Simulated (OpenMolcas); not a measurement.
# CH2Se (methaneselone): a chain of runs

Wanted: a single-point energy (HF/ANO-RCC-VDZ), then a single-point energy (CASSCF(8,8)/ANO-RCC-VDZ), then the energy (CASPT2(8,8)/ANO-RCC-VDZ) of CH2Se (methaneselone). 

The calculation is run with OpenMolcas 26.06.

## Step 1: The structure to begin with

The species is CH2Se (4 atoms), meant as a singlet with charge 0. SMILES: `C=[Se]`. Geometry: relaxed at PBE0-D4/def2-TZVP.

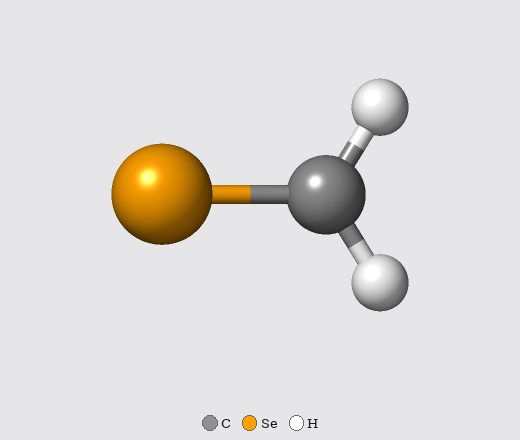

The structure, seen from a chosen angle (carbon grey, selenium orange, hydrogen white).

## Step 2: The energy at HF/ANO-RCC-VDZ (DKH2) (run 1)

Contents of geom.xyz:

```xyz
4

C     -0.129440    -0.027430    -0.068180
Se     1.384110     0.293380     0.729180
H     -0.586530    -1.013730    -0.053570
H     -0.668140     0.747780    -0.607410
```

Contents of step1.inp:

```
&GATEWAY
Coord
geom.xyz
Basis
ANO-RCC-VDZ
Group
NoSym
&SEWARD
&SCF
PrOrbitals
0
```

Started as:

```bash
$ export MOLCAS_MEM=1860
$ pymolcas step1.inp > step1.log
```

Standard output:

```text
--- Start Module: gateway ---
[...]
--- Stop Module: gateway /rc=_RC_ALL_IS_WELL_ ---
--- Start Module: seward ---
[...]
      Basis functions           35
--- Stop Module: seward /rc=_RC_ALL_IS_WELL_ ---
[...]
--- Start Module: scf ---
[...]
       Convergence after  10 Iterations
[...]
::    Total SCF energy                              -2466.9586470727
[...]
      Total spin, S                                     0.0000000000
[...]
      Total electronic charge=   42.000000
      Total            charge=   -0.000000
[...]
      Dipole Moment (debye):
      Origin of the operator (angstrom)=    1.1476    0.2432    0.6046
                   X= -1.7117E+00               Y= -3.6283E-01               Z= -9.0177E-01           Total=  1.9684E+00
      Quadrupole Moment (debye*angstrom):
[...]
--- Stop Module: scf /rc=_RC_ALL_IS_WELL_ ---
[...]
```

Run time: 3.3 s. Hardware: 1 thread of Arm Neoverse V2, shared host; peak memory 0.41 GiB.

## Step 3: A single-point energy at CASSCF(8,8)/ANO-RCC-VDZ (DKH2) (run 2)

geom.xyz is that of step 2.

Contents of step2.inp:

```
* CH2Se CASSCF
>>> EXPORT MOLCAS_PRINT=2
&GATEWAY
Coord
geom.xyz
Basis
ANO-RCC-VDZ
Group
NoSym
&SEWARD
&RASSCF
FileOrb
$CurrDir/step1.ScfOrb
Spin
1
Nactel
8 0 0
Inactive
17
Ras2
8
OrbListing
Nothing
OrbAppear
Compact
```

Started as:

```bash
$ export MOLCAS_MEM=1860
$ pymolcas step2.inp > step2.log
```

Standard output:

```text
--- Start Module: gateway ---
[...]
--- Stop Module: gateway /rc=_RC_ALL_IS_WELL_ ---
--- Start Module: seward ---
[...]
      Basis functions           35
--- Stop Module: seward /rc=_RC_ALL_IS_WELL_ ---
[...]
--- Start Module: rasscf ---
[...]
      Number of active orbitals                  8
[...]
      Spin quantum number                      0.0
[...]
      Active orbitals                            8
[...]
      Number of CSFs                          1764
[...]
      Number of root(s) required                 1
[...]
 ###    WARNING: Large orbital rotation.                                     ###
 ###############################################################################
      Molecular orbital  25 of symmetry 1 MO space 2  weight is    0.456749
[...]
      Convergence after 22 iterations
[...]
      printout of CI-coefficients larger than  0.05 for root  1
      energy=   -2467.072837
      conf/sym  11111111     Coeff  Weight
             1  22220000  -0.95285 0.90791
            29  22udud00  -0.05138 0.00264
            52  u22d0ud0  -0.06939 0.00481
            58  22022000   0.20786 0.04321
            74  2ud2u00d  -0.09064 0.00821
            97  20220002   0.07268 0.00528
[...]
      Natural orbitals and occupation numbers for root  1
      sym 1:   1.975718   1.965940   1.888920   1.978746   0.112975   0.022525   0.021630   0.033546
      ************************************************************************************************************************
      *                                                    Final results                                                     *
[...]
::    RASSCF root number  1 Total energy:  -2467.07283739
[...]
      Total electronic charge=   42.000000
      Total            charge=   -0.000000
[...]
      Dipole Moment (debye):
      Origin of the operator (angstrom)=    1.1476    0.2432    0.6046
                   X= -1.4089E+00               Y= -2.9862E-01               Z= -7.4224E-01           Total=  1.6202E+00
      Quadrupole Moment (debye*angstrom):
[...]
--- Stop Module: rasscf /rc=_RC_ALL_IS_WELL_ ---
[...]
```

Wall time 5.1 s (1 thread of Arm Neoverse V2, shared host); peak memory 0.41 GiB.

## Step 4: A single-point energy at CASPT2(8,8)/ANO-RCC-VDZ (DKH2, ipea shift 0.25 Eh, pt2 variant SS) (run 3)

geom.xyz is that of step 3.

Contents of step3.input:

```
* CH2Se CASPT2

&GATEWAY
  Coord=geom.xyz
  Basis=ANO-RCC-VDZ
  Group=NoSym

&SEWARD

&RASSCF
  FileOrb=$CurrDir/step2.RasOrb
  Spin=1
  Nactel=8 0 0
  Inactive=17
  Ras2=8
  OrbListing=Nothing
  OrbAppear=Compact

&CASPT2
  Imaginary=0.2
```

Started as:

```bash
$ export MOLCAS_MEM=1860
$ pymolcas step3.input > step3.log
```

Standard output:

```text
--- Start Module: gateway ---
[...]
--- Stop Module: gateway /rc=_RC_ALL_IS_WELL_ ---
[...]
      Basis functions           35
[...]
--- Start Module: rasscf ---
[...]
      Number of active orbitals                  8
[...]
      Spin quantum number                      0.0
[...]
      Active orbitals                            8
[...]
      Number of CSFs                          1764
[...]
      Number of root(s) required                 1
[...]
      Convergence after  5 iterations
[...]
      printout of CI-coefficients larger than  0.05 for root  1
      energy=   -2467.072837
      conf/sym  11111111     Coeff  Weight
             1  22220000  -0.95285 0.90792
            29  22udud00  -0.05138 0.00264
            52  u22d0ud0  -0.06939 0.00481
            58  22022000   0.20785 0.04320
            74  2ud2u00d  -0.09064 0.00822
            97  20220002   0.07268 0.00528
[...]
      Natural orbitals and occupation numbers for root  1
      sym 1:   1.975718   1.965940   1.888925   1.978746   0.112969   0.022524   0.021630   0.033546
      ************************************************************************************************************************
      *                                                    Final results                                                     *
[...]
::    RASSCF root number  1 Total energy:  -2467.07283739
[...]
      Total electronic charge=   42.000000
      Total            charge=   -0.000000
[...]
      Dipole Moment (debye):
      Origin of the operator (angstrom)=    1.1476    0.2432    0.6046
                   X= -1.4089E+00               Y= -2.9864E-01               Z= -7.4224E-01           Total=  1.6202E+00
      Quadrupole Moment (debye*angstrom):
[...]
--- Stop Module: rasscf /rc=_RC_ALL_IS_WELL_ ---
--- Start Module: caspt2 ---
[...]
      E2 (Variational):          -0.0455358383
      Total energy:           -2467.1183732317
[...]
      Reference weight:           0.97805
[...]
::    CASPT2 Root  1     Total energy:  -2467.11837323
[...]
--- Stop Module: caspt2 /rc=_RC_ALL_IS_WELL_ ---
[...]
```

Wall time 4.2 s (1 thread of Arm Neoverse V2, shared host); peak memory 0.41 GiB.

## Step 5: Results

```
                                                      quantity           value
                           run 1, HF/ANO-RCC-VDZ: total energy  -2466.95865 Eh
                          run 1, HF/ANO-RCC-VDZ: dipole moment          1.97 D
                            run 1, HF/ANO-RCC-VDZ: HOMO energy        -9.17 eV
                            run 1, HF/ANO-RCC-VDZ: LUMO energy         0.70 eV
                          run 1, HF/ANO-RCC-VDZ: HOMO–LUMO gap         9.87 eV
                  run 2, CASSCF(8,8)/ANO-RCC-VDZ: total energy  -2467.07284 Eh
run 2, CASSCF(8,8)/ANO-RCC-VDZ: dipole moment (CASSCF density)          1.62 D
                  run 3, CASPT2(8,8)/ANO-RCC-VDZ: total energy  -2467.11837 Eh
run 3, CASPT2(8,8)/ANO-RCC-VDZ: dipole moment (CASSCF density)          1.62 D
```

**Reading.** Mulliken charges (run 1, HF/ANO-RCC-VDZ) run from -0.36 on C1 to +0.14 on H3.
